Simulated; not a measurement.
# C5H8OSi (SMILES OC1=C([SiH3])CC=C1): what the fields show

Input

```
crystal:
  periodic: [false, false, false]
  atoms:
    - {symbol: C, position_ang: [-1.010414, -0.341445, 1.753343]}
    - {symbol: C, position_ang: [-2.131455, -0.296799, 0.964876]}
    - {symbol: C, position_ang: [-2.981114, 0.844706, 1.490982]}
    - {symbol: C, position_ang: [-2.190187, 1.400849, 2.643552]}
    - {symbol: C, position_ang: [-1.045625, 0.701236, 2.784632]}
    - {symbol: O, position_ang: [0.049509, -1.169635, 1.701188]}
    - {symbol: Si, position_ang: [-2.525751, -1.411642, -0.459316]}
    - {symbol: H, position_ang: [-0.068824, -1.799358, 0.973878]}
    - {symbol: H, position_ang: [-2.667194, -0.682128, -1.756775]}
    - {symbol: H, position_ang: [-3.777918, -2.203681, -0.258341]}
    - {symbol: H, position_ang: [-1.392532, -2.385767, -0.608133]}
    - {symbol: H, position_ang: [-3.983348, 0.509864, 1.822702]}
    - {symbol: H, position_ang: [-3.167198, 1.623094, 0.725396]}
    - {symbol: H, position_ang: [-2.515648, 2.243223, 3.256099]}
    - {symbol: H, position_ang: [-0.254832, 0.847918, 3.521310]}
basis:
  gaussian:
    orbitals: def2-SVPD
hamiltonian:
  xc: pbe0
output: {forces: true, orbitals: {seedname: orbitals}}
```

Run with:

```sh
dft run input.yaml --threads 2 --pin off --max-ram 5220MiB --events-out events.jsonl --progress --plain --runs-dir runs
```

Geometry: B3LYP/def2-SVP.

All numbers below come from an electronic-structure code, isolated molecule in a Gaussian basis; Kohn-Sham density functional theory, functional PBE0.

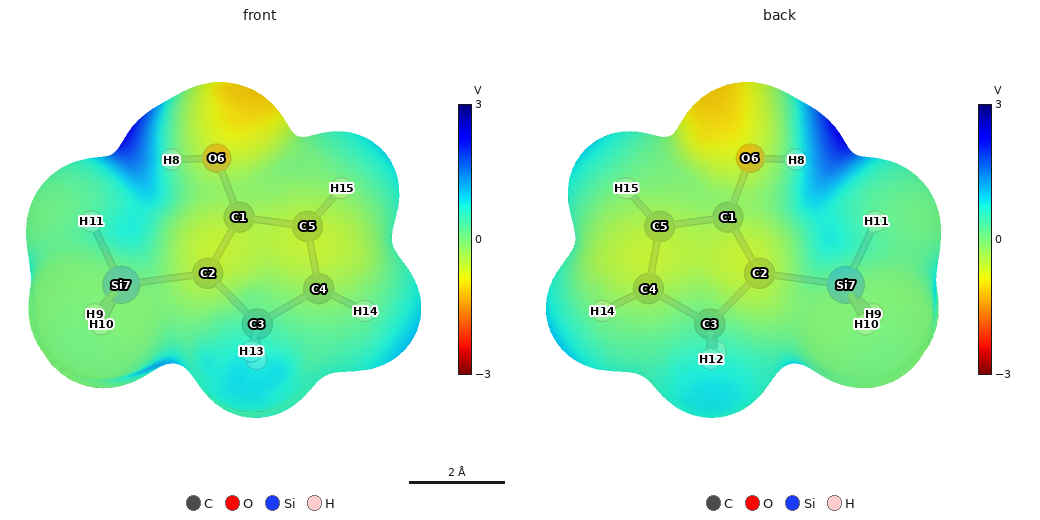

Figure 1. The molecular electrostatic potential painted on the density surface at 0.002 e/bohr³, seen from the front and from behind; the colour scale runs from red (negative) to blue (positive).

Which sites attract a positive test charge, and which a negative one?

Answer. A positive charge is drawn to the negative regions and a negative charge to the positive ones. The most negative region (about −1.1 V) lies over O6, the most positive (about +2.2 V) over H8. O6 is a likely acceptor of a hydrogen bond.

What dipole moment does the calculation give?

Answer. Its dipole moment is 0.95 D.

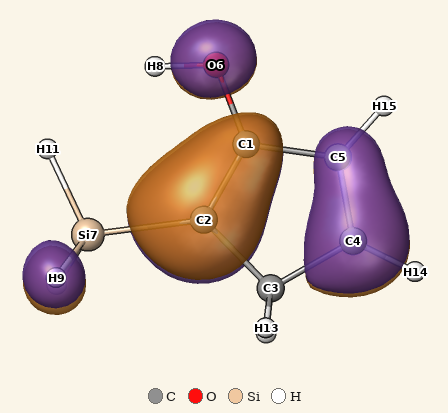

Figure 2. One frontier orbital at ±0.1 Å⁻³ᐟ² (orange and purple are the two phases), seen across its widest extent.

Which orbital is it: HOMO or LUMO?

Answer. The HOMO, at −6.30 eV. By Hirshfeld shares it lies mainly on C2 (about 35 %), C1 (about 15 %), C4 (about 15 %), O6 (about 10 %) and C5 (about 5 %).

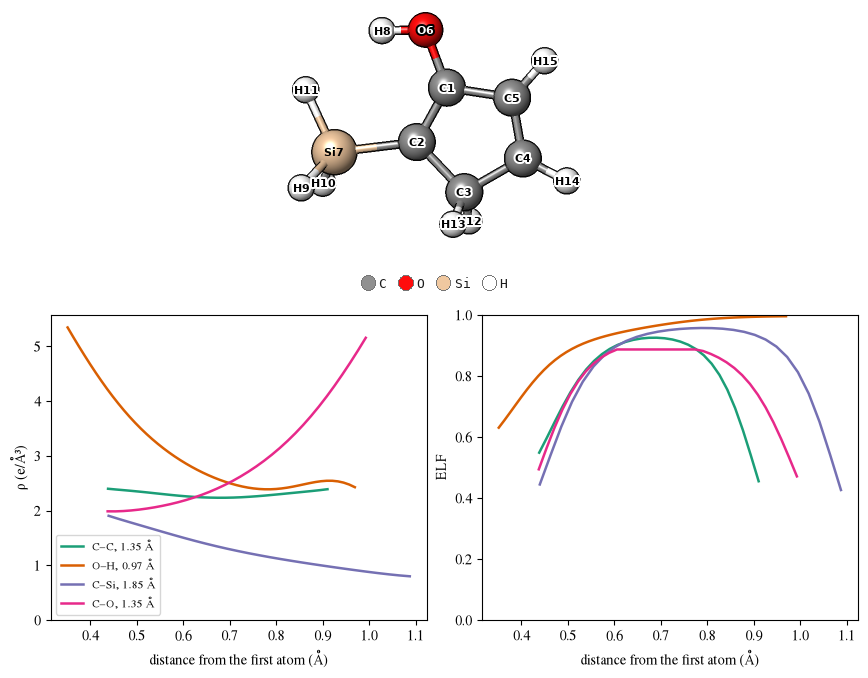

Figure 3. Total electron density and ELF along straight lines between neighbouring atoms. The curves leave out the atomic cores. The structure is drawn too.

Compare the contacts.

Answer. C–C (1.35 Å): ρ is about 2.2 e/Å³ halfway; the ELF peaks at about 0.95 between the atoms: localised, covalent bonding.
O–H (0.97 Å): the density is about 3.7 e/Å³ at the midpoint; the ELF climbs to about 1 towards the hydrogen, as it does in any bond to H; a covalent bond by its length.
C–Si (1.85 Å): ρ at the midpoint is about 0.96 e/Å³; the ELF peaks at about 0.95 between the atoms (a shared electron pair).
C–O (1.35 Å): ρ is about 2.4 e/Å³ halfway, with its minimum of 2 e/Å³ about 0.5 Å from C; the ELF peaks at about 0.90 between the atoms; a shared but strongly polarised pair.

Time and hardware: the run behind this (15 atoms in its input) took 5.4 s on 2 threads of Intel Xeon 6975P-C (Granite Rapids). The host was shared, and the program was a development build.
